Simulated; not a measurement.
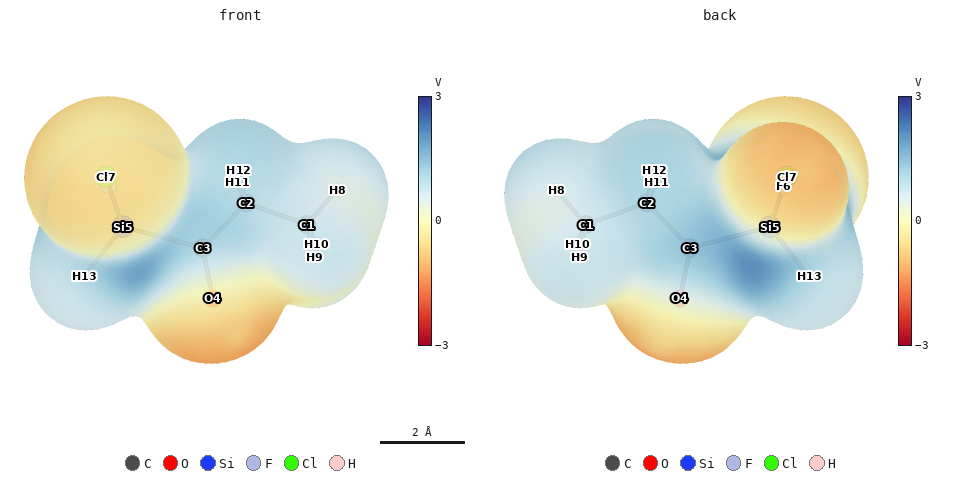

Figure. C3H6ClFOSi (SMILES CCC(=O)[SiH](F)Cl). The molecular electrostatic potential painted on the density surface at 0.002 e/bohr³, seen from the front and from behind; red is negative and blue positive.

Level of theory: RKS BLYP-D4/6-31G.

```yaml
atoms:
  - { symbol: C, position_ang: [0.4204, -1.4860, 1.4691] }
  - { symbol: C, position_ang: [-0.3993, -0.5964, 0.5135] }
  - { symbol: C, position_ang: [-1.8989, -0.7203, 0.6942] }
  - { symbol: O, position_ang: [-2.4627, -1.4495, 1.5404] }
  - { symbol: Si, position_ang: [-3.0848, 0.3594, -0.4531] }
  - { symbol: F, position_ang: [-2.6067, 0.2350, -2.0964] }
  - { symbol: Cl, position_ang: [-2.8643, 2.4702, 0.1561] }
  - { symbol: H, position_ang: [1.4984, -1.3522, 1.2897] }
  - { symbol: H, position_ang: [0.1724, -2.5495, 1.3262] }
  - { symbol: H, position_ang: [0.2074, -1.2341, 2.5197] }
  - { symbol: H, position_ang: [-0.1779, -0.8195, -0.5508] }
  - { symbol: H, position_ang: [-0.1474, 0.4777, 0.6351] }
  - { symbol: H, position_ang: [-4.5348, -0.0267, -0.3318] }
```

**Which sites attract a positive test charge, and which a negative one?**

A positive charge is drawn to the negative regions and a negative charge to the positive ones. The most negative region (about −1.2 V, or −28 kcal/mol for a unit charge) lies over O4, the most positive (about +2.0 V, or +46 kcal/mol for a unit charge) over Si5. O4 is a likely acceptor of a hydrogen bond.

Timing: the BLYP-D4/6-31G relaxation behind this (13 atoms in its input) took 2.7 min of wall time on one thread of Arm Neoverse V1, with a peak memory of 0.18 GiB. The command was `dft run input.yaml --threads 1 --pin off --max-ram 2048MiB --backend cpu --events-out ev --progress --plain --runs-dir out`. The host was shared with other jobs. The program was a development build.
